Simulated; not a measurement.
# From PBE to G0W0: P (aligned bilayer), part 2 of 2

How far does one-shot GW move the PBE gap of P (aligned bilayer)?

PBE, then G0W0 on it, plane waves, PAW. Known limits of the many-body steps: finite bands, screening cutoff and k mesh; no spin-orbit coupling in G0W0.

So far. Step 3 (Bands along the symmetry lines): Over mesh and path the gap is 1.437 eV, from k = (0.133, 0.133, 0.000) to k = (0.350, 0.000, 0.000). The least direct gap found is 1.725 eV, at k = (0.300, 0.000, 0.000). On the 6×6×1 mesh alone the same run gives 1.481 eV, so that mesh misses an edge of PBE: 1.481 − 1.437 = +0.044 eV.

**4. G0W0 on the 6×6×1 mesh**

G0W0 replaces the xc potential by a self-energy built once from the orbitals of the start. Levels are corrected in the window of bands that the input names, at points of the mesh.

This step: G0W0 on PBE, plane waves, PAW; PAW set soft_1.

input.yaml

```yaml
crystal:
  lattice:
    - [3.27, 0.0, 0.0]
    - [-1.635, 2.8319030704, 0.0]
    - [0.0, 0.0, 36.0]
  atoms:
    - { symbol: P, position: [0.3333333333, 0.6666666667, 0.4456381787] }
    - { symbol: P, position: [0.6666666667, 0.3333333333, 0.4111397923] }
    - { symbol: P, position: [0.6666666667, 0.3333333333, 0.5888602077] }
    - { symbol: P, position: [0.3333333333, 0.6666666667, 0.5543618213] }
  periodic: [true, true, false]
kpoints:
  mp_grid: { grid: [6, 6, 1] }
hamiltonian:
  xc: pbe
  pseudopotentials: { kind: paw, paw: { folder: soft_1 } }
scf:
  occupations: { method: fixed }
  convergence: { dr2_threshold: 1.0e-10 }
gw:
  n_empty_bands: 308
  ecut_chi: 72.0
  qp_bands: [v2, c2]
  qp_kpoints: band_edges
  screening: { model: contour_deformation }
```

On the command line:

```
dft run input.yaml --threads 32 --pin off --max-ram 82944MiB --backend cuda --events-out ev --progress --plain --runs-dir out --devices 1 --max-vram 78GiB
```

Numbers of over 12 decimals in the logs are rounded to 6 here.

The program printed:

```text
GPUs: using 1 of 1 available (devices: 1).
[...]
GPU FFT provider: cuFFT
GPU libraries: cuBLAS 13.8.1, cuFFT 12.4.0, cuSOLVER 12.3.2
[...]
Crystal: 4 atoms, lattice volume = 333.372 Å³
Basis set: ecut = 420 eV, 6625 PW (Γ)
Bands: 14, of which v1, the nominal top of the filled ones, is band 10 counted from 1 (9 counted from 0)
Symmetry: 12 space group operations
[...]
k-points: 7 of 36 (time reversal used)
[...]
GPU buffer pool allocated for 139968 grid points (all kernels)
[...]
SCF iter   1: F=—  HF=-3022.769536 eV  |F-HF|=—  |Δ(HF+E_count)|=         —  Δρ=1.87e-2  dr2=8.79e-1  ethr=3.10e-3  ⟨swp⟩=8.0  Hψ=763  notcnv=0  defer=12
[...]
SCF iter  12: F=-3022.561967 eV  HF=-3022.561967 eV  |F-HF|=4.09e-12  |Δ(HF+E_count)|=  6.68e-11  Δρ=4.69e-8  dr2=7.72e-12  ethr=1.00e-12  ⟨swp⟩=12.3  Hψ=800  notcnv=0
SCF 1 converged in 12 iterations: F = -3022.561967 eV  dr2 = 7.72e-12
[...]
NSCF: frozen V_eff on 7 k-points
the band table was solved once the SCF had ended and its energy, with any forces and stress, was formed, with the checks that follow a solve (954 applications of the Hamiltonian). They found nothing against the state; the energy, forces and stress were not computed again (output.eigenvalues in the input reference)
[...]
G₀W₀ screening: q 1/7
[... further progress lines ...]
SCF converged after 12 iterations
Free energy (F): -3022.561967 eV
[...]
Internal energy: -3022.561967 eV  (E = F + TS)
E sigma→0 (E₀):  -3022.561967 eV
Fermi energy:    -5.861246 eV
[...]
--- Band table (eV; the first three rows and the last of 7) ---
  k-point 0: bands = [... 6 lower, -6.2757, -6.2651, -6.2651, -6.1069, -2.3562, -2.2840, -2.2573, -2.2573]
  k-point 1: bands = [... 6 lower, -7.0690, -7.0572, -6.7749, -5.9160, -3.2746, -3.1871, -1.3067, -1.2526]
  k-point 2: bands = [... 6 lower, -8.0721, -8.0594, -6.6803, -6.2149, -4.3805, -4.0896, -2.2823, -1.8053]
  k-point 6: bands = [... 6 lower, -8.1637, -7.9393, -7.8675, -7.6749, -4.1816, -3.8726, -1.0363, -0.9582]
--- G₀W₀: contour deformation, 6 samples at zero and on the imaginary axis and 1 off it, 36 q-points, 308 empty bands' worth ---
  eigenvalues of the whole cell's RPA ε∞ on this k-mesh (on a slab, of 1 + 4πα/V) = 1.2015, 4.1091, 4.1091; static W/v taken at q = 0 is 0.421631
  gw.qp_kpoints: band_edges: 6 of 7 stored k-points solved, in 1 pass; an edge of the gap read off the rows below is read off those points alone
    valence top: of the k-points left out ik 5 came nearest to being solved in a further pass, in band 9 (counted from 1, as in the quasiparticle table): it holds the edge there only if its correction is more favourable than any solved in that band by at least 1.114 eV; those differ by 0.335 eV
    conduction bottom: of the k-points left out ik 5 came nearest to being solved in a further pass, in band 11 (counted from 1, as in the quasiparticle table): it holds the edge there only if its correction is more favourable than any solved in that band by at least 0.999 eV; those differ by 0.317 eV
    ik  band        ε_KS         Σx   Σc(E_QP)       V_xc       Z   E_QP_lin       E_QP  E_QP is
     0     9     -6.2651   -16.7221     1.3465   -15.1093  0.7459    -6.5327    -6.5315  root
     0    10     -6.1069   -14.4061     1.6666   -12.1959  0.7288    -6.6581    -6.6505  root
     0    11     -2.3562    -9.7557    -4.3305   -14.9182  0.7438    -1.5120    -1.5242  root
     0    12     -2.2840    -9.7512    -4.3872   -14.9950  0.7416    -1.4155    -1.4275  root
     1     9     -6.7749   -14.0777     1.9281   -11.5487  0.7154    -7.3948    -7.3757  root
     1    10     -5.9160   -14.7044     1.5540   -12.6411  0.7314    -6.4311    -6.4253  root
     1    11     -3.2746    -8.7352    -3.8798   -13.3196  0.7417    -2.5596    -2.5701  root
     1    12     -3.1871    -8.6823    -3.9362   -13.3380  0.7399    -2.4578    -2.4677  root
     2     9     -6.6803   -15.3723     1.8351   -13.0311  0.7185    -7.1954    -7.1864  root
     2    10     -6.2149   -15.6593     1.5267   -13.7074  0.7273    -6.6441    -6.6401  root
     2    11     -4.3805    -7.9691    -3.4577   -11.9923  0.7570    -3.8092    -3.8150  root
     2    12     -4.0896    -8.2024    -3.5592   -12.3702  0.7528    -3.4734    -3.4811  root
     3     9     -7.7087   -15.1942     2.0775   -12.6252  0.7078    -8.2119    -8.2001  root
     3    10     -7.3802   -15.3374     1.8833   -13.0020  0.7134    -7.8379    -7.8323  root
     3    11     -4.2227    -7.8935    -3.6876   -12.2012  0.7570    -3.5948    -3.6025  root
     3    12     -4.1072    -7.8931    -3.7446   -12.2768  0.7557    -3.4596    -3.4682  root
     4     9     -6.4983   -14.8699     1.7872   -12.5405  0.7222    -7.0497    -7.0404  root
     4    10     -5.8612   -15.4812     1.5152   -13.5118  0.7309    -6.3197    -6.3154  root
     4    11     -2.8391    -8.1207    -3.7061   -12.4085  0.7477    -2.2483    -2.2575  root
     4    12     -2.4621    -8.2560    -3.8996   -12.7953  0.7393    -1.8069    -1.8225  root
     6     9     -7.8675   -16.2474     2.3274   -13.4620  0.6935    -8.3326    -8.3254  root
     6    10     -7.6749   -16.2795     2.1793   -13.6685  0.7066    -8.1140    -8.1065  root
     6    11     -4.1816    -7.0484    -3.3840   -10.9473  0.7531    -3.6619    -3.6667  root
     6    12     -3.8726    -7.3184    -3.5128   -11.3988  0.7475    -3.2982    -3.3050  root
```

Wall time 6.6 s (1 × NVIDIA GB200 (shared by 2 runs) with 32 threads of Arm Neoverse V2, shared host); peak memory 1.6 GiB; 24 s of CPU time.

This step gave:

```yaml
bands_summed: 318
plane_waves_in_the_screening_matrix: 445
q_points_in_the_mesh: 36
g0w0_gap_over_the_corrected_points: 2.500 eV
k_of_the_valence_top: 0.1667, 0.1667, 0
k_of_the_conduction_bottom: 0, 0.3333, 0
starting_gap_on_the_mesh: 1.481 eV
z_at_the_valence_top: 0.7309
z_at_the_conduction_bottom: 0.7570
least_direct_g0w0_gap_over_the_corrected_points: 2.825 eV
```

Over 6 of 7 irreducible mesh points the G0W0 gap is 2.500 eV, from k = (0.167, 0.167, 0.000) to k = (0.000, 0.333, 0.000). The PBE gap of this run on the mesh is 1.481 eV. The two states that bound the G0W0 gap lie that far apart at the start, so the correction of the gap is 2.500 − 1.481 = +1.019 eV.

Labels follow the order of the start: v1 is the top filled band, c1 the lowest empty one; levels that stay degenerate share a row, the window can cut a multiplet, doubted levels are not marked in this list, bands outside the window were not corrected, and the list may be a part of the corrected levels. Levels before and after the correction, in eV, zero at the valence-band top of each column:

```
           conduction bottom  valence top
Kohn-Sham               1.48         0.00
     G0W0               2.50         0.00
```

```
                        level  occupation  energy (eV)
Kohn-Sham      (0 0.333 0) v2           2       -0.819
Kohn-Sham      (0 0.333 0) v1           2       -0.354
Kohn-Sham      (0 0.333 0) c1           0        1.481
Kohn-Sham      (0 0.333 0) c2           0        1.772
Kohn-Sham  (0.167 0.167 0) v2           2       -0.637
Kohn-Sham  (0.167 0.167 0) v1           2        0.000
Kohn-Sham  (0.167 0.167 0) c1           0        3.022
Kohn-Sham  (0.167 0.167 0) c2           0        3.399
     G0W0      (0 0.333 0) v2           2       -0.871
     G0W0      (0 0.333 0) v1           2       -0.325
     G0W0      (0 0.333 0) c1           0        2.500
     G0W0      (0 0.333 0) c2           0        2.834
     G0W0  (0.167 0.167 0) v2           2       -0.725
     G0W0  (0.167 0.167 0) v1           2        0.000
     G0W0  (0.167 0.167 0) c1           0        4.058
     G0W0  (0.167 0.167 0) c2           0        4.493
```

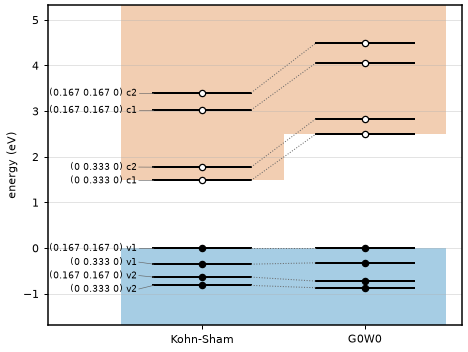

Levels before and after the correction. Shaded: valence and conduction bands. Filled marks are occupied levels, open marks empty ones.

The parts of the quasiparticle energy for the two states that bound the G0W0 gap, in eV on the run's own scale (QP = start + Σx + Σc − Vxc, with Σc at the quasiparticle energy):

```
             edge                      k  band   start       Σx      Σc      Vxc      Z      QP
      valence top  (0.167, 0.167, 0.000)    10  −5.861  −15.481   1.515  −13.512  0.731  −6.315
conduction bottom  (0.000, 0.333, 0.000)    11  −4.380   −7.969  −3.458  −11.992  0.757  −3.815
```

**5. The runs together**

Each gap is the least one over the points named; times are wall times on shared hosts, not benchmarks. A G0W0 time includes the run's own self-consistent start.

```
   level   mesh       files, cutoff  bands summed, screening                          points  gap (eV)            valence top      conduction bottom  least direct gap (eV)   time
     PBE  6×6×1  soft_1 PAW, 420 eV                        -                   mesh and path     1.437  (0.133, 0.133, 0.000)  (0.350, 0.000, 0.000)                  1.725  1.9 s
G0W0@PBE  6×6×1  soft_1 PAW, 420 eV               318, 72 eV  6 of 7 irreducible mesh points     2.500  (0.167, 0.167, 0.000)  (0.000, 0.333, 0.000)                  2.825  6.6 s
```

**6. Results**

```json
{
  "PBE gap over mesh and path": "1.437 eV, from k = (0.133, 0.133, 0.000) to k = (0.350, 0.000, 0.000)",
  "G0W0@PBE gap over 6 of 7 irreducible mesh points": "2.500 eV, from k = (0.167, 0.167, 0.000) to k = (0.000, 0.333, 0.000)",
  "GW settings": "6×6×1 mesh, 308 empty bands, screening to 72 eV, PAW set soft_1 files",
  "known limits": "finite bands, screening cutoff and k mesh; no spin-orbit coupling in G0W0"
}
```

In words: Over 6 of 7 irreducible mesh points the G0W0 gap is 2.500 eV, from k = (0.167, 0.167, 0.000) to k = (0.000, 0.333, 0.000). The PBE gap of this run on the mesh is 1.481 eV. The two states that bound the G0W0 gap lie that far apart at the start, so the correction of the gap is 2.500 − 1.481 = +1.019 eV. The valence state moves by −6.315 − (−5.861) = −0.454 eV and the conduction state by −3.815 − (−4.380) = +0.565 eV, on the run's own scale; how far single levels stand from their limit in bands is not shown. Over mesh and path, PBE puts the valence top at k = (0.133, 0.133, 0.000) and conduction bottom at k = (0.350, 0.000, 0.000), where no G0W0 correction was computed. The G0W0 gap over the whole zone is therefore not known from this run; at its settings it can only be equal to or under the 2.500 eV found, and no correction is carried over from another point. For the start itself the gap is 1.437 eV over mesh and path and 1.481 eV on the mesh of the G0W0 run. No second run with other bands and screening cutoff is shown, so the distance to the basis limit is not known. The G0W0 runs are scalar-relativistic. No pair of G0W0 runs that differ in the mesh alone is shown (6×6×1 is a supercell whose nearest images lie 20 Å apart), so the error from the mesh is not known here. G0W0 is shown with one set of atomic data (soft_1 PAW), so the error from the files is not known here.

[Paths, hosts, dates, memory and timing lines, banners, echoed tables and standing remarks are left out of the program output.]

[Logs are printed without paths, hosts, clocks, repeated set-up lines and the standing remarks that a program may print on its own settings, such as how far it seeks lower states.]

[Runs of the session that timed out or met a known fault of the program may be left out.]

[Cells called generated may have been cut or substituted from an entry of the Crystallography Open Database or the Materials Project.]

[Hosts, paths, dates, database ids (printed as entryN), source tags and the programs' standing remarks are cut or masked in the printed files.]
